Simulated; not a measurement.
# The Sc2CCl2 MXene monolayer between two gates

How does the Sc2CCl2 MXene monolayer take up charge from its gate?

Method: plane-wave DFT, LDA, built-in PAW, in the first sound run; inputs show where later runs differ.

## (1) Starting point

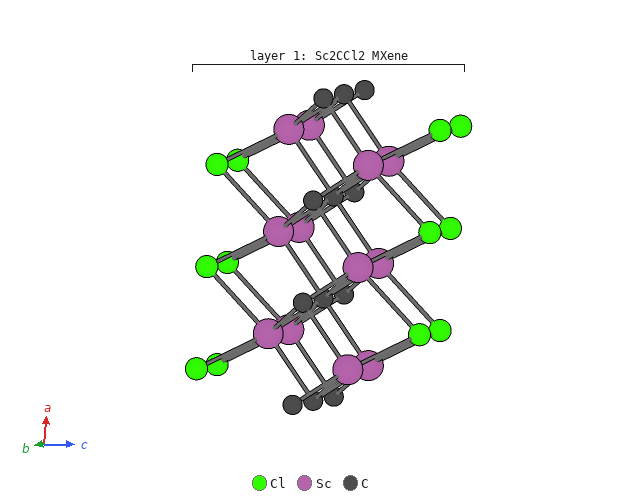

The cell as given, from the side, with the c axis across the page (chlorine green, scandium purple, carbon dark grey). 3×2×1 cells are drawn. Some periodic images of atoms are drawn too.

The cell holds 5 atoms: 2 Cl, 2 Sc and 1 C. Its edges and angles: a = 3.226 Å, b = 3.226 Å, c = 43.029 Å, α = 90.0°, β = 90.0°, γ = 120.0°. Vacuum lies along c.

## (2) Relaxing the slab

 

The starting cell is a guess, so the in-plane lattice and the atoms are relaxed first, with the slab cut off from its images along the normal.

The input, input.yaml:

```yaml
crystal:
  lattice:
    - [3.22608, 0.0, 0.0]
    - [-1.61304, 2.7938672346, 0.0]
    - [0.0, 0.0, 43.0291262556]
  atoms:
    - { symbol: Cl, position: [0.3333333333, 0.6666666667, 0.4299413353] }
    - { symbol: Sc, position: [0.6666666667, 0.3333333333, 0.4704171261] }
    - { symbol: C, position: [0.0, 0.0, 0.5] }
    - { symbol: Sc, position: [0.3333333333, 0.6666666667, 0.5295828739] }
    - { symbol: Cl, position: [0.6666666667, 0.3333333333, 0.5700586647] }
  periodic: [true, true, false]
kpoints:
  mp_grid: { grid: [12, 12, 1] }
hamiltonian:
  xc: lda
scf:
  occupations: { method: fermi_dirac, width: 0.05 }
  convergence: { dr2_threshold: 1.0e-09 }
relax:
  f_tol: 0.004
  max_steps: 90
  cell: {}
output:
  write_potential: true
  write_density: true
  volumetric_format: npy
```

Started as:

```sh
$ dft run input.yaml --threads 4 --pin off --max-ram 12288MiB --backend cpu --events-out ev --progress --plain --runs-dir out
```

Numbers of over 12 decimals in the logs are rounded to 6 here.

The program printed:

```text
Warning: relax.cell: scf.convergence.dr2_threshold = 1e-9 eV is looser than the 1.94603346722e-10 eV advised for a relaxation that steers and ends on the stress (1e-10 eV for each atom of the cell: 5, times the square of relax.cell.stress_2d_tol = 0.05 N/m over 16.0 Å (the atoms' height at the walk's start and 5 Å past either face), 3.119e-2 GPa, over a crystal's default 0.05). What an SCF threshold leaves in a stress goes as its square root, and in the free energy as the threshold itself, and one threshold admits the most on a small cell: [figures from the program's tests cut] Set scf.convergence.dr2_threshold to 1.94603346722e-10 eV or tighter. [rest of the remark cut]
Engine: dft, aarch64-unknown-linux-gnu
Pseudopotentials: kind: paw
Pseudopotential: Cl, paw, valence charge 7, recommended cutoff 420 eV (normal), Cl.paw
Pseudopotential: Sc, paw, valence charge 11, recommended cutoff 420 eV (normal), Sc.paw
Pseudopotential: C, paw, valence charge 4, recommended cutoff 420 eV (normal), C.paw
Functional definition: SPW92
  exchange = slater_x
  correlation = pw_c
Crystal: 5 atoms, lattice volume = 387.832 Å³
Basis set: ecut = 420 eV, 7715 PW (Γ)
Bands: 25, of which v1, the nominal top of the filled ones, is band 20 counted from 1 (19 counted from 0)
Symmetry: 12 space group operations
Space group: P-3m1 (ITA 164), of the structure as read, at distance tolerance 7.3e-5 Å
k-points: 19 of 144
Non-local potential: Cl, projectors of the file, l = 0: 2, l = 1: 2, l = 2: 2
Non-local potential: Sc, projectors of the file, l = 0: 3, l = 1: 2, l = 2: 3, l = 3: 1
Non-local potential: C, projectors of the file, l = 0: 2, l = 1: 2, l = 2: 1
PAW form: soft (Blöchl's): semilocal exchange-correlation on the pseudo side does not see the compensation charge
PAW frozen core: Cl, regenerated for the run's functional, and the local potential with it (the file was generated under x = pbe(κ = 0.804, μ = 0.219515), c = pbe(β = 0.066725))
PAW frozen core: Sc, regenerated for the run's functional, and the local potential with it (the file was generated under x = pbe(κ = 0.804, μ = 0.219515), c = pbe(β = 0.066725))
PAW frozen core: C, regenerated for the run's functional, and the local potential with it (the file was generated under x = pbe(κ = 0.804, μ = 0.219515), c = pbe(β = 0.066725))
PAW one-centre angular grid: Cl, 110 points (default); XC on 64 Gauss nodes
PAW one-centre angular grid: Sc, 590 points (default); XC on 64 Gauss nodes
PAW one-centre angular grid: C, 110 points (default); XC on 64 Gauss nodes
Initial density: superposition of atomic densities (neutral atoms: chi_scale 0, normalization atom), corrected by the library's trained network
Initial wavefunctions: pseudopotential atomic-orbital guess
Functional: x = slater, c = lda
SCF iter   1: F=—  HF=-6517.018789 eV  |F-HF|=—  |Δ(HF+E_count)|=         —  Δρ=3.68e-3  dr2=1.64e-1  ethr=1.77e-3  ⟨swp⟩=10.7  Hψ=3244  notcnv=0
preconditioner: auto → LDOS  [insulator: Δε(μ)=0.220 eV  Ē_g=8.570 eV  σ=0.050 eV  W_gap=0.80  n_scr=24 (ndim 8)  ℏωp=9.2 eV  f_vac=0.776  D(μ)=0.18/eV (n_scr^D=2)  ε∞_Penn≈2.2  β→1.0]
SCF iter   2: F=—  HF=-6517.129356 eV  |F-HF|=—  |Δ(HF+E_count)|=   1.11e-1  Δρ=5.98e-3  dr2=6.68e-1  ethr=4.10e-4  ⟨swp⟩=4.5  Hψ=1240  notcnv=0  defer=10  recentre
preconditioner: auto → Resta (q_TF=auto, 1.868 Å⁻¹)  ε∞=2.0  [insulator: Δε(μ)=0.411 eV  Ē_g=9.084 eV  σ=0.050 eV  W_gap=0.97  n_scr=24 (ndim 8)  ℏωp=9.2 eV  f_vac=0.777  D(μ)=0.04/eV (n_scr^D=0)  ε∞_Penn≈2.0  vacuum switching on, ρ_ref=6.0e-3 e/Å³  β→0.5]
SCF iter   3: F=—  HF=-6516.987385 eV  |F-HF|=—  |Δ(HF+E_count)|=   1.42e-1  Δρ=1.19e-3  dr2=2.58e-3  ethr=4.10e-4  ⟨swp⟩=4.3  Hψ=907  notcnv=0  defer=11
SCF iter   4: F=—  HF=-6516.989069 eV  |F-HF|=—  |Δ(HF+E_count)|=   1.68e-3  Δρ=6.21e-4  dr2=3.49e-3  ethr=6.44e-6  ⟨swp⟩=3.1  Hψ=1275  notcnv=0  defer=10
SCF iter   5: F=—  HF=-6516.988378 eV  |F-HF|=—  |Δ(HF+E_count)|=   6.91e-4  Δρ=1.87e-4  dr2=2.95e-4  ethr=6.44e-6  ⟨swp⟩=2.8  Hψ=823  notcnv=0  defer=10
SCF iter   6: F=—  HF=-6516.988348 eV  |F-HF|=—  |Δ(HF+E_count)|=   3.09e-5  Δρ=1.08e-4  dr2=7.99e-5  ethr=7.38e-7  ⟨swp⟩=2.6  Hψ=882  notcnv=0  defer=10
SCF iter   7: F=—  HF=-6516.988330 eV  |F-HF|=—  |Δ(HF+E_count)|=   1.75e-5  Δρ=3.46e-5  dr2=4.61e-6  ethr=2.00e-7  ⟨swp⟩=3.0  Hψ=817  notcnv=0  defer=10
SCF iter   8: F=—  HF=-6516.988330 eV  |F-HF|=—  |Δ(HF+E_count)|=   1.88e-7  Δρ=2.40e-5  dr2=3.70e-6  ethr=1.15e-8  ⟨swp⟩=3.2  Hψ=1019  notcnv=0  defer=10
SCF iter   9: F=—  HF=-6516.988327 eV  |F-HF|=—  |Δ(HF+E_count)|=   2.99e-6  Δρ=1.30e-5  dr2=9.80e-7  ethr=9.25e-9  ⟨swp⟩=2.4  Hψ=715  notcnv=0  defer=10
SCF iter  10: F=—  HF=-6516.988327 eV  |F-HF|=—  |Δ(HF+E_count)|=   2.23e-7  Δρ=2.46e-6  dr2=2.90e-8  ethr=2.45e-9  ⟨swp⟩=2.5  Hψ=897  notcnv=0  defer=10
SCF iter  11: F=-6516.988327 eV  HF=-6516.988327 eV  |F-HF|=4.51e-10  |Δ(HF+E_count)|=   8.86e-9  Δρ=3.59e-7  dr2=6.77e-10  ethr=2.50e-12  ⟨swp⟩=10.1  Hψ=4384  notcnv=0
SCF 1 converged in 11 iterations: F = -6516.988327 eV  dr2 = 6.77e-10
  greatest PAW one-centre occupation: 0.998 electrons in one spin orbital (limit 2), on the Sc atom at site 3 (counted from 0), in its partial waves of l = 0
relax step   1: F+E_penalty+E_count = -6516.98832709 eV  Δ(F+E_penalty+E_count) = +0.000e0 eV  max|allowed force component| = 5.328e-1 eV/Å  Δτ_max = 0.0000 Å  P = +7.920 N/m  Ω = 387.832 Å³  fix = [c, alpha, beta]  reactions: c +0.000 N/m  (11 SCF iters, accepted)
Crystal: 5 atoms, lattice volume = 415.842 Å³
Basis set: ecut = 420 eV, 8243 PW (Γ)
Initial density: handed on by an earlier stage of this run
Initial wavefunctions: those handed on with the density
iter 1 solved again at ethr=1.74e-4 eV; its pass at ethr=3.10e-3 eV (dr2=6.98e-2 eV) is discarded
SCF iter   1: F=—  HF=-6517.228180 eV  |F-HF|=—  |Δ(HF+E_count)|=         —  Δρ=4.29e-3  dr2=6.82e-2  ethr=1.74e-4  ⟨swp⟩=2.5  Hψ=4502  notcnv=0
preconditioner: auto → Resta (q_TF=auto, 1.847 Å⁻¹)  ε∞=2.0  [insulator: Δε(μ)=0.731 eV  Ē_g=8.720 eV  σ=0.050 eV  W_gap=1.00  n_scr=24 (ndim 8)  ℏωp=8.9 eV  f_vac=0.788  D(μ)=0.00/eV (n_scr^D=0)  ε∞_Penn≈2.0  vacuum switching on, ρ_ref=5.5e-3 e/Å³]
SCF iter   2: F=—  HF=-6517.213604 eV  |F-HF|=—  |Δ(HF+E_count)|=   1.46e-2  Δρ=2.04e-3  dr2=1.62e-2  ethr=1.71e-4  ⟨swp⟩=2.4  Hψ=776  notcnv=0
SCF iter   3: F=—  HF=-6517.211096 eV  |F-HF|=—  |Δ(HF+E_count)|=   2.51e-3  Δρ=1.02e-3  dr2=3.89e-3  ethr=4.05e-5  ⟨swp⟩=2.5  Hψ=910  notcnv=0
SCF iter   4: F=—  HF=-6517.210510 eV  |F-HF|=—  |Δ(HF+E_count)|=   5.86e-4  Δρ=2.97e-4  dr2=5.88e-4  ethr=9.72e-6  ⟨swp⟩=3.1  Hψ=826  notcnv=0
[...]
SCF iter   5: F=—  HF=-6517.259261 eV  |F-HF|=—  |Δ(HF+E_count)|=   1.99e-5  Δρ=5.68e-5  dr2=7.72e-6  ethr=3.21e-7  ⟨swp⟩=3.2  Hψ=896  notcnv=0  defer=11
SCF iter   6: F=—  HF=-6517.259260 eV  |F-HF|=—  |Δ(HF+E_count)|=   4.99e-7  Δρ=1.24e-5  dr2=5.13e-7  ethr=1.93e-8  ⟨swp⟩=3.1  Hψ=1009  notcnv=0  defer=11
SCF iter   7: F=—  HF=-6517.259258 eV  |F-HF|=—  |Δ(HF+E_count)|=   2.45e-6  Δρ=3.50e-6  dr2=2.96e-8  ethr=1.28e-9  ⟨swp⟩=3.4  Hψ=1049  notcnv=0  defer=11
SCF iter   8: F=—  HF=-6517.259258 eV  |F-HF|=—  |Δ(HF+E_count)|=   8.65e-9  Δρ=7.63e-7  dr2=1.81e-9  ethr=7.41e-11  ⟨swp⟩=2.8  Hψ=919  notcnv=0  defer=11
SCF iter   9: F=-6517.259258 eV  HF=-6517.259258 eV  |F-HF|=2.36e-11  |Δ(HF+E_count)|=   1.12e-9  Δρ=1.21e-7  dr2=9.89e-11  ethr=2.50e-12  ⟨swp⟩=10.4  Hψ=3497  notcnv=0
SCF 3 converged in 9 iterations: F = -6517.259258 eV  dr2 = 9.89e-11
relax step   3: F+E_penalty+E_count = -6517.25925785 eV  Δ(F+E_penalty+E_count) = -4.881e-2 eV  max|allowed force component| = 7.151e-2 eV/Å  Δτ_max = 0.0471 Å  P = -0.138 N/m  Ω = 421.667 Å³  energy of the carried Pulay correction = -3.436e-3 eV  fix = [c, alpha, beta]  reactions: c -0.000 N/m  (9 SCF iters, accepted)
[...]
relax step   4: F+E_penalty+E_count = -6517.25956503 eV  Δ(F+E_penalty+E_count) = -3.072e-4 eV  max|allowed force component| = 5.068e-3 eV/Å  Δτ_max = 0.0033 Å  P = -0.008 N/m  Ω = 421.357 Å³  energy of the carried Pulay correction = -3.406e-3 eV  fix = [c, alpha, beta]  reactions: c -0.000 N/m  (7 SCF iters, accepted)
[...]
relax step   5: F+E_penalty+E_count = -6517.25956834 eV  Δ(F+E_penalty+E_count) = -3.305e-6 eV  max|allowed force component| = 1.132e-4 eV/Å  Δτ_max = 0.0002 Å  P = +0.001 N/m  Ω = 421.336 Å³  energy of the carried Pulay correction = -3.404e-3 eV  fix = [c, alpha, beta]  reactions: c +0.000 N/m  (4 SCF iters, accepted)
[...]
relax step   6: F+E_penalty+E_count = -6517.26488066 eV  Δ(F+E_penalty+E_count) = -5.312e-3 eV  max|allowed force component| = 5.655e-4 eV/Å  Δτ_max = 0.0000 Å  P = +0.089 N/m  Ω = 421.336 Å³  fix = [c, alpha, beta]  reactions: c +0.000 N/m  stress off target by 8.89e-2 N/m on what of the cell is left free  SCF on the basis re-selected at this cell (its energy is not comparable with the rows above)  (6 SCF iters)
[...]
relax step   7: F+E_penalty+E_count = -6517.26487369 eV  Δ(F+E_penalty+E_count) = +6.974e-6 eV  max|allowed force component| = 1.470e-3 eV/Å  Δτ_max = 0.0007 Å  P = +0.016 N/m  Ω = 421.647 Å³  energy of the carried Pulay correction = -3.009e-5 eV  fix = [c, alpha, beta]  reactions: c +0.000 N/m  (7 SCF iters, accepted)
iter 1 solved again at ethr=7.02e-8 eV; its pass at ethr=3.10e-3 eV (dr2=2.81e-5 eV) is discarded
SCF iter   1: F=—  HF=-6517.264914 eV  |F-HF|=—  |Δ(HF+E_count)|=         —  Δρ=1.52e-6  dr2=2.75e-9  ethr=7.02e-8  ⟨swp⟩=5.8  Hψ=5206  notcnv=0
eigensolver tolerance schedule: the retry pair's looser diagonalisation over-reported the residual by 10216.98 of it (diagonalisation noise at 0.30 of the residual, at the tolerance the schedule requests for it); recorded, not acted on — ethr = c·dr2/N_el stays at c = 1.0e-1
preconditioner: auto → Resta (q_TF=auto, 1.843 Å⁻¹)  ε∞=2.0  [insulator: Δε(μ)=0.699 eV  Ē_g=8.769 eV  σ=0.050 eV  W_gap=1.00  n_scr=24 (ndim 8)  ℏωp=8.9 eV  f_vac=0.784  D(μ)=0.00/eV (n_scr^D=0)  ε∞_Penn≈2.0  vacuum switching on, ρ_ref=5.6e-3 e/Å³]
SCF iter   2: F=—  HF=-6517.264907 eV  |F-HF|=—  |Δ(HF+E_count)|=   7.69e-6  Δρ=9.36e-7  dr2=3.07e-9  ethr=6.87e-12  ⟨swp⟩=6.2  Hψ=1946  notcnv=0
SCF iter   3: F=-6517.264909 eV  HF=-6517.264908 eV  |F-HF|=1.73e-6  |Δ(HF+E_count)|=   8.95e-7  Δρ=5.22e-7  dr2=1.86e-10  ethr=2.50e-12  ⟨swp⟩=14.7  Hψ=4238  notcnv=0
SCF 8 converged in 3 iterations: F = -6517.264909 eV  dr2 = 1.86e-10
relax step   8: F+E_penalty+E_count = -6517.26490937 eV  Δ(F+E_penalty+E_count) = -3.569e-5 eV  max|allowed force component| = 1.463e-3 eV/Å  Δτ_max = 0.0000 Å  P = +0.016 N/m  Ω = 421.647 Å³  fix = [c, alpha, beta]  reactions: c +0.000 N/m  stress off target by 1.62e-2 N/m on what of the cell is left free  SCF on the basis re-selected at this cell (its energy is not comparable with the rows above)  (3 SCF iters)
basis re-selected at this cell: Δ(F+E_penalty+E_count) = -3.569e-5 eV, ΔP = +0.000 N/m vs the last step (what re-selecting the basis moved, of the pressure what is left beyond the Pulay correction that the steps carried, after the strain that the cell walked since its last selection, with what the two solves' SCF thresholds leave and, on support functions, any second-order correction that the steps lacked; it is no m [...]
WARN: The output density's exchange-correlation potential varies sharply where the density is thin. Do not read a vacuum level from v_tot or v_xc, or from such a field of the output density. On a cell that repeats whose density bears no net charge and no dipole along the vacuum's axis use v_es (v_loc + v_h of the components); under efield.dipole_correction with no amplitude use v_es + v_field, which holds any externa [...]
SCF converged after 3 iterations
Free energy (F): -6517.264909 eV
Harris-Foulkes:  -6517.264908 eV  (|F-HF|=1.73e-6)
Internal energy: -6517.264867 eV  (E = F + TS)
E sigma→0 (E₀):  -6517.264888 eV
Entropy (-TS):   -0.000043 eV (-0.009 meV/atom)
Fermi energy:    -5.680671 eV
--- Per-component energies (eV) ---
  E_band       = -878.286804
  E_kinetic    = 938.964476
  E_local      = -127402.016689  (includes V_loc(G=0)·N_el)
  E_nonlocal   = 256.728191
  E_hartree    = 63064.202265
  E_xc         = -470.140847
  E_vxc        = -565.032611  (∫ρ·V_xc dr)
  E_paw        = -3160.324015  (= ΣΔE_a)
  E_vpaw       = -235.335449  (= ΣTr[D̂ρ^β])
  E_aug_tail   = 0.000228  (compensation charges beyond the density's cutoff)
  E_ewald      = 60254.267863
  E_core_change = 1.053662  (= ΣΔE_core)
  E_smearing   = -0.000043  (= −TS)
  E_closure    = 0.000000  (closes the sum)
  Σ components = -6517.264909   (vs F -6517.264909, Δ=0.00e0)
--- Forces (eV/Å), atoms counted from 1 ---
  atom   1  Cl     0.00000000     0.00000000    -0.00093087
  atom   2  Sc    -0.00000000    -0.00000000     0.00146333
  atom   3  C      0.00000000    -0.00000000     0.00000000
  atom   4  Sc     0.00000000     0.00000000    -0.00146333
  atom   5  Cl     0.00000000    -0.00000000     0.00093087
  max |Σ_I F_I| component: 9.25e-18 eV/Å
--- 2D stress c σ (N/m, compression-positive) ---
        0.016242      -0.000000      -0.000000
        0.000000       0.016242      -0.000000
       -0.000000      -0.000000       0.000000
  P = ½ c Tr σ = 0.0162 N/m
--- Band table (eV; the first three rows and the last of 19) ---
  k-point 0: bands = [... 16 lower, -8.3269, -7.0267, -6.0285, -6.0285, -3.5643, -3.5643, -3.3353, -2.0359, ... 1 higher]
  k-point 1: bands = [... 16 lower, -8.3714, -6.9763, -6.2898, -6.0990, -3.7055, -3.4357, -3.2497, -2.1261, ... 1 higher]
  k-point 2: bands = [... 16 lower, -8.4920, -6.9366, -6.7637, -6.2314, -4.1073, -3.1096, -3.0205, -2.1895, ... 1 higher]
  k-point 18: bands = [... 16 lower, -9.6021, -7.5893, -7.5893, -6.6746, -3.0275, -2.6525, -2.6525, -1.6185, ... 1 higher]
  the weakly bound empty levels are not read free of the cell's end (no_gap_told)
--- Relaxed structure (6 steps of the walk, 6 accepted, 2 SCFs on fresh bases) ---
  F+E_penalty+E_count = -6517.26490937 eV   max|allowed force component| = 1.463e-3 eV/Å   (the final SCF, on the basis selected at the relaxed cell)
  cell:  # Å, volume = 421.6475 Å³
    - [3.363785, 0.0, 0]
    - [-1.681892, 2.913123, 0]
    - [0, 0, 43.0291262556]
  atoms:
    - { symbol: Cl, position: [0.333333, 0.666667, 0.433776] }
    - { symbol: Sc, position: [0.666667, 0.333333, 0.471756] }
    - { symbol: C, position: [0, 0, 0.5] }
    - { symbol: Sc, position: [0.333333, 0.666667, 0.528244] }
    - { symbol: Cl, position: [0.666667, 0.333333, 0.566224] }
```

Elapsed: 30 s, on 4 threads of Arm Neoverse V1, shared host; peak memory 0.79 GiB; 2 min of CPU time.

Step by step:

```csv
step,energy less that of the first step (eV),largest force component (eV/Å),volume (Å³)
1,0.0000,0.5328,387.83
2,-0.2221,0.9532,415.84
3,-0.2709,0.0715,421.67
4,-0.2712,0.0051,421.36
5,-0.2712,0.0001,421.34
6*,-0.2766,0.0006,421.34
7,-0.2765,0.0015,421.65
8*,-0.2766,0.0015,421.65
```

Relaxation steps marked * repeat the geometry before them on a plane-wave basis chosen anew for their cell, so energy and pressure can jump there.

Forces are held to the 12 operations that the run works with; a distortion that breaks them can't arise in this run.

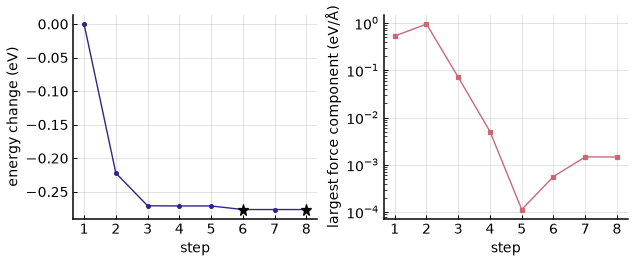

Energy and largest force along the relaxation. Stars mark steps on a basis chosen anew.

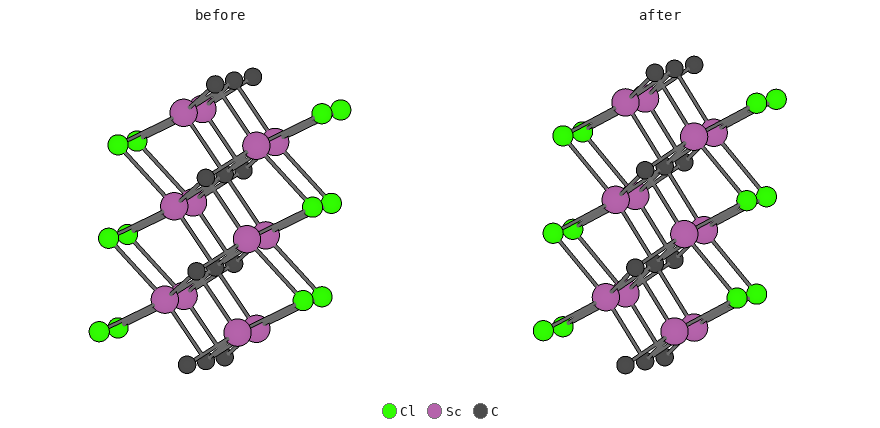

The structure before and after the relaxation, drawn at the same scale.

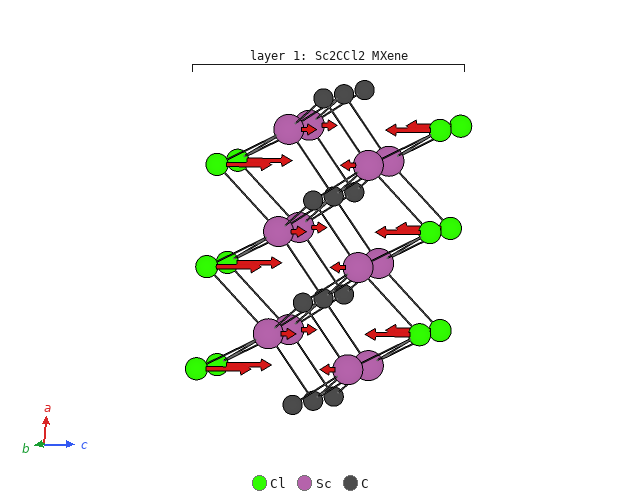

Displacements in the relaxation, exaggerated, measured against the changing cell; the longest in the cell stands for 0.16 Å. 3×2×1 cells are drawn. Some periodic images of atoms are drawn too.

```
cell as run  before  after  change
      a (Å)   3.226  3.364  +4.3 %
      b (Å)   3.226  3.364  +4.3 %
```

The atoms that moved most (Å, along periodic axes as changes of fractional coordinates times the final cell, across vacuum about the mean position):

```csv
atom,dx,dy,dz,length
Cl5,0.000,0.000,-0.165,0.165
Cl1,0.000,0.000,0.165,0.165
Sc2,0.000,0.000,0.058,0.058
Sc4,0.000,0.000,-0.058,0.058
```

The relaxed structure:

```xyz
5
Lattice="3.3638 0.0000 0.0000 -1.6819 2.9131 0.0000 0.0000 0.0000 43.0291" Properties=species:S:1:pos:R:3
Cl    0.0000    1.9421   18.6650
Sc    1.6819    0.9710   20.2992
C     0.0000    0.0000   21.5146
Sc    0.0000    1.9421   22.7299
Cl    1.6819    0.9710   24.3641
```

The lattice constant a goes from 3.226 to 3.364 Å.

(Continued in part 2 of 4.)

[Logs are printed without paths, hosts, clocks, repeated set-up lines and the standing remarks that a program may print on its own settings, such as how far it seeks lower states.]

[Hosts, paths, dates, database ids (printed as entryN), source tags and the programs' standing remarks are cut or masked in the printed files.]

[Maps of the electrostatic potential energy from the program leave out the sawtooth potential of an applied field or a dipole correction, so their vacuum need not be flat; planar profiles and work functions include it.]
